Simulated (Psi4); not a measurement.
# SiH₃O: single-point calculation

SiH₃O, multiplicity 2, computed with r2SCAN/pcseg-1, UKS (Psi4 1.11).

The geometry comes from this level: GFN2-xTB.

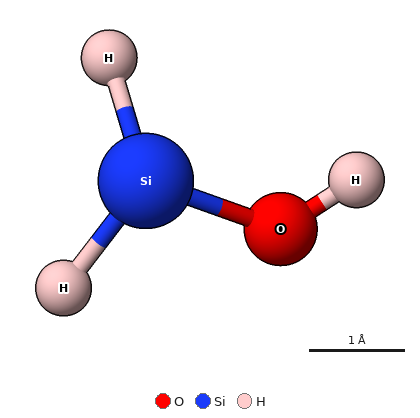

*The structure (ball-and-stick view, seen on its broad side).*

Bond lengths as drawn: H–O 0.95 Å, H–Si 1.45 to 1.46 Å and O–Si 1.64 Å.

### Key numbers

| quantity | value |
| --- | --- |
| outcome | converged |
| total energy | −366.396346 hartree |
| basis functions | 47 |
| ⟨S²⟩ | 0.752 |
| dipole moment | 1.36 D |
| hardware | 1 thread of AMD EPYC (Zen 4), 24 GiB of memory available, shared host |
| wall time | 26 s |
| peak memory | 1.1 GiB |

### Input file (calc.dat)
```
memory 1600 MB

molecule system {
  0 2
  O
  Si 1 1.638738
  H 1 0.952051 2 122.66452
  H 2 1.458411 1 110.89654 3 56.18655
  H 2 1.448193 4 117.59908 1 -116.43326
  units angstrom
  symmetry c1
}

set {
  basis pcseg-1
  reference uks
  puream true
  e_convergence 1e-09
  d_convergence 1e-08
  scf_type pk
  dft_radial_points 99
  dft_spherical_points 590
  maxiter 200
}

result, w = energy('r2scan', return_wfn=True)
print_variables()
```

Launch command:
```bash
psi4 calc.dat calc.out -n 1
```

### The program's output
```
Psi4 1.11 release

   => Loading Basis Set <=

    Name: PCSEG-1
    Role: ORBITAL
    Keyword: BASIS

         ---------------------------------------------------------
                                   SCF
                              UKS Reference
                        1 Threads,   1525 MiB Core
         ---------------------------------------------------------

  ==> Geometry <==

    Molecular point group: c1
    Full point group: C1

    Geometry (in Angstrom), charge = 0, multiplicity = 2:

       Center              X                  Y                   Z               Mass
    ------------   -----------------  -----------------  -----------------  -----------------
         O            0.023192574509    -0.003059040154    -1.052298651898    15.994914619570
         SI           0.023192574509    -0.003059040154     0.586439348102    27.976926534650
         H            0.023192574509     0.798420486764    -1.566138777359     1.007825032230
         H           -1.108833757182     0.755151428674     1.106627693068     1.007825032230
         H            0.073739146444    -1.420104673181     0.880870466081     1.007825032230

  Running in c1 symmetry.

  Rotational constants: A =      3.85162  B =      0.51456  C =      0.47429 [cm^-1]
  Rotational constants: A = 115468.61035  B =  15426.06253  C =  14218.99243 [MHz]
  Nuclear repulsion =   58.013666664779755

  Charge       = 0
  Multiplicity = 2
  Electrons    = 25
  Nalpha       = 13
  Nbeta        = 12

  ==> Algorithm <==

  SCF Algorithm Type is PK.
  DIIS enabled.
  MOM disabled.
  Fractional occupation disabled.
  Guess Type is SAD.
  Energy threshold   = 1.00e-09
  Density threshold  = 1.00e-08
  Integral threshold = 1.00e-12

  ==> Primary Basis <==

  Basis Set: PCSEG-1
    Blend: PCSEG-1
    Number of shells: 23
    Number of basis functions: 47
    Number of Cartesian functions: 49
    Spherical Harmonics?: true
    Max angular momentum: 2

  ==> DFT Potential <==

   => LibXC <=

    Version 7.1.2

   => Composite Functional: R2SCAN <=

    r2SCAN Meta-GGA XC Functional  (0.1021/acs.jpclett.0c02405)

    Deriv               =              1
    GGA                 =           TRUE
    Meta                =           TRUE

    Exchange Hybrid     =          FALSE
    MP2 Hybrid          =          FALSE

   => Exchange Functionals <=

    1.0000   XC_MGGA_X_R2SCAN

   => Correlation Functionals <=

    1.0000   XC_MGGA_C_R2SCAN

   => LibXC Density Thresholds  <==

    XC_MGGA_C_R2SCAN:  1.00E-15
    XC_MGGA_X_R2SCAN:  1.00E-11

   => Molecular Quadrature <=

    Radial Scheme          =       TREUTLER
    Pruning Scheme         =           NONE
    Nuclear Scheme         =       TREUTLER

    Blocking Scheme        =         OCTREE
    BS radius alpha        =              1
    Pruning alpha          =              1
    Radial Points          =             99
    Spherical Points       =            590
    Total Points           =         281175
    Total Blocks           =           2076
    Max Points             =            256
    Max Functions          =             47
    Weights Tolerance      =       1.00E-15

  ==> Integral Setup <==

  Using in-core PK algorithm.
   Calculation information:
      Number of atoms:                   5
      Number of AO shells:              23
      Number of primitives:             50
      Number of atomic orbitals:        49
      Number of basis functions:        47

      Integral cutoff                 1.00e-12
      Number of threads:                 1

  Performing in-core PK
  Using 1273512 doubles for integral storage.
  We computed 37899 shell quartets total.
  Whereas there are 38226 unique shell quartets.

  ==> DiskJK: Disk-Based J/K Matrices <==

    J tasked:                  Yes
    K tasked:                   No
    wK tasked:                  No
    Memory [MiB]:              283
    Schwarz Cutoff:          1E-12

  Cached 100.0% of DFT collocation blocks in 0.841 [GiB].

  Minimum eigenvalue in the overlap matrix is 2.2513568681E-02.
  Reciprocal condition number of the overlap matrix is 5.5556780620E-03.
    Using symmetric orthogonalization.

  ==> Pre-Iterations <==

  SCF Guess: Superposition of Atomic Densities via on-the-fly atomic UHF (no occupation information).

   -------------------------
    Irrep   Nso     Nmo
   -------------------------
     A         47      47
   -------------------------
    Total      47      47
   -------------------------

  ==> Iterations <==

                        Total Energy        Delta E     RMS |[F,P]|

   @UKS iter SAD:  -366.01255962019144   -3.66013e+02   0.00000e+00
   @UKS iter   1:  -366.19748934174567   -1.84930e-01   1.50773e-02 ADIIS/DIIS
   @UKS iter   2:  -365.34496700938092    8.52522e-01   3.22357e-02 ADIIS/DIIS
   @UKS iter   3:  -366.38894204395649   -1.04398e+00   2.33115e-03 ADIIS/DIIS
   @UKS iter   4:  -366.39560839869347   -6.66635e-03   7.21083e-04 ADIIS/DIIS
   @UKS iter   5:  -366.39632270536725   -7.14307e-04   1.27689e-04 ADIIS/DIIS
   @UKS iter   6:  -366.39634505371231   -2.23483e-05   1.94397e-05 DIIS
   @UKS iter   7:  -366.39634585048219   -7.96770e-07   5.49194e-06 DIIS
   @UKS iter   8:  -366.39634591193766   -6.14555e-08   1.60673e-06 DIIS
   @UKS iter   9:  -366.39634591790252   -5.96486e-09   4.21846e-07 DIIS
   @UKS iter  10:  -366.39634591821010   -3.07580e-10   1.37886e-07 DIIS
   @UKS iter  11:  -366.39634591824290   -3.27987e-11   3.15120e-08 DIIS
   @UKS iter  12:  -366.39634591824512   -2.21689e-12   7.84267e-09 DIIS
  Energy and wave function converged.

  ==> Post-Iterations <==

   Electrons on quadrature grid:
      Nalpha   =   12.9999999950 ; deviation = -5.033e-09
      Nbeta    =   12.0000000011 ; deviation = 1.064e-09
      Ntotal   =   24.9999999960 ; deviation = -3.969e-09

   @Spin Contamination Metric:   2.159296210E-03
   @S^2 Expected:                7.500000000E-01
   @S^2 Observed:                7.521592962E-01
   @S   Expected:                5.000000000E-01
   @S   Observed:                5.000000000E-01

    Orbital Energies [Eh]
    ---------------------

    Alpha Occupied:

       1A    -65.831094     2A    -18.955428     3A     -5.221627
       4A     -3.569761     5A     -3.567465     6A     -3.564402
       7A     -0.983585     8A     -0.545548     9A     -0.435558
      10A     -0.361331    11A     -0.341897    12A     -0.300522
      13A     -0.178690

    Alpha Virtual:

      14A     -0.012206    15A      0.065040    16A      0.072857
      17A      0.093131    18A      0.169742    19A      0.175505
      20A      0.202105    21A      0.297509    22A      0.446936
      23A      0.484758    24A      0.502708    25A      0.550605
      26A      0.661481    27A      0.701282    28A      0.837756
      29A      0.885015    30A      0.938545    31A      1.001915
      32A      1.109808    33A      1.455607    34A      1.679503
      35A      1.821517    36A      1.876473    37A      1.928690
      38A      1.988538    39A      2.027443    40A      2.295783
      41A      2.396269    42A      2.444911    43A      2.600667
      44A      2.626964    45A      2.765745    46A      2.957502
      47A      3.580185

    Beta Occupied:

       1A    -65.827672     2A    -18.951503     3A     -5.218860
       4A     -3.565057     5A     -3.561700     6A     -3.560870
       7A     -0.977108     8A     -0.536980     9A     -0.420007
      10A     -0.354383    11A     -0.324781    12A     -0.292989

    Beta Virtual:

      13A     -0.085304    14A      0.006953    15A      0.078115
      16A      0.102944    17A      0.106233    18A      0.184717
      19A      0.194333    20A      0.244742    21A      0.315194
      22A      0.453709    23A      0.505095    24A      0.536088
      25A      0.581672    26A      0.668877    27A      0.746998
      28A      0.847098    29A      0.896170    30A      0.948009
      31A      1.017418    32A      1.114296    33A      1.464989
      34A      1.684045    35A      1.824771    36A      1.881733
      37A      1.934508    38A      1.991469    39A      2.029763
      40A      2.309536    41A      2.400193    42A      2.450699
      43A      2.609637    44A      2.629765    45A      2.773189
      46A      2.965333    47A      3.583677

    Final Occupation by Irrep:
              A
    DOCC [    12 ]
    SOCC [     1 ]
    NA   [    13 ]
    NB   [    12 ]

  @UKS Final Energy:  -366.39634591824512

   => Energetics <=

    Nuclear Repulsion Energy =             58.0136666647797554
    One-Electron Energy =                -621.7943640739404145
    Two-Electron Energy =                 227.9727080047685490
    DFT Exchange-Correlation Energy =     -30.5883565138530003
    Empirical Dispersion Energy =           0.0000000000000000
    VV10 Nonlocal Energy =                  0.0000000000000000
    Total Energy =                       -366.3963459182451174

  UHF NO Occupations:
  HONO-2 :   11  A 1.9998531
  HONO-1 :   12  A 1.9991946
  HONO-0 :   13  A 1.0000000
  LUNO+0 :   14  A 0.0008054
  LUNO+1 :   15  A 0.0001469
  LUNO+2 :   16  A 0.0000861
  LUNO+3 :   17  A 0.0000249

Computation Completed

Properties will be evaluated at   0.000000,   0.000000,   0.000000 [a0]

Properties computed using the SCF density matrix

 Multipole Moments:

 ------------------------------------------------------------------------------------
     Multipole            Electronic (a.u.)      Nuclear  (a.u.)        Total (a.u.)
 ------------------------------------------------------------------------------------

 L = 1.  Multiply by 2.5417464519 to convert [e a0] to [Debye]
 Dipole X            :          0.8962816           -0.9480102           -0.0517286
 Dipole Y            :          0.4069970            0.1250401            0.5320371
 Dipole Z            :         -0.4378067            0.4027404           -0.0350663
 Magnitude           :                                                    0.5356948

 ------------------------------------------------------------------------------------

	total time  =         24 seconds =       0.40 minutes

  Variable Map:
  ----------------------------------------------------------------------------
  "CURRENT ENERGY"              =>    -366.396345918245
  "CURRENT REFERENCE ENERGY"    =>    -366.396345918245
  "DD SOLVATION ENERGY"         =>       0.000000000000
  "DFT FUNCTIONAL TOTAL ENERGY" =>    -366.396345918245
  "DFT TOTAL ENERGY"            =>    -366.396345918245
  "DFT VV10 ENERGY"             =>       0.000000000000
  "DFT XC ENERGY"               =>     -30.588356513853
  "GRID ELECTRONS ALPHA"        =>      12.999999994967
  "GRID ELECTRONS BETA"         =>      12.000000001064
  "GRID ELECTRONS TOTAL"        =>      24.999999996031
  "NUCLEAR REPULSION ENERGY"    =>      58.013666664780
  "ONE-ELECTRON ENERGY"         =>    -621.794364073940
  "PCM POLARIZATION ENERGY"     =>       0.000000000000
  "PE ENERGY"                   =>       0.000000000000
  "SCF ITERATION ENERGY"        =>    -366.396345918245
  "SCF ITERATIONS"              =>      12.000000000000
  "SCF TOTAL ENERGY"            =>    -366.396345918245
  "TWO-ELECTRON ENERGY"         =>     227.972708004769
  "XC GRID RADIAL POINTS"       =>      99.000000000000
  "XC GRID SPHERICAL POINTS"    =>     590.000000000000
  "XC GRID TOTAL POINTS"        =>  281175.000000000000

  Array Variable Map:
  ----------------------------------------------------------------------------
  "CURRENT DIPOLE"              =>      -0.051728621707 ... -0.035066337902 1 by 3
  "SCF DIPOLE"                  =>      -0.051728621707 ... -0.035066337902 1 by 3
  "SCF TOTAL ENERGIES"          =>    -366.012559620191 ... -366.396345918245 1 by 13

    Psi4 run time: 0:00:24.52
```
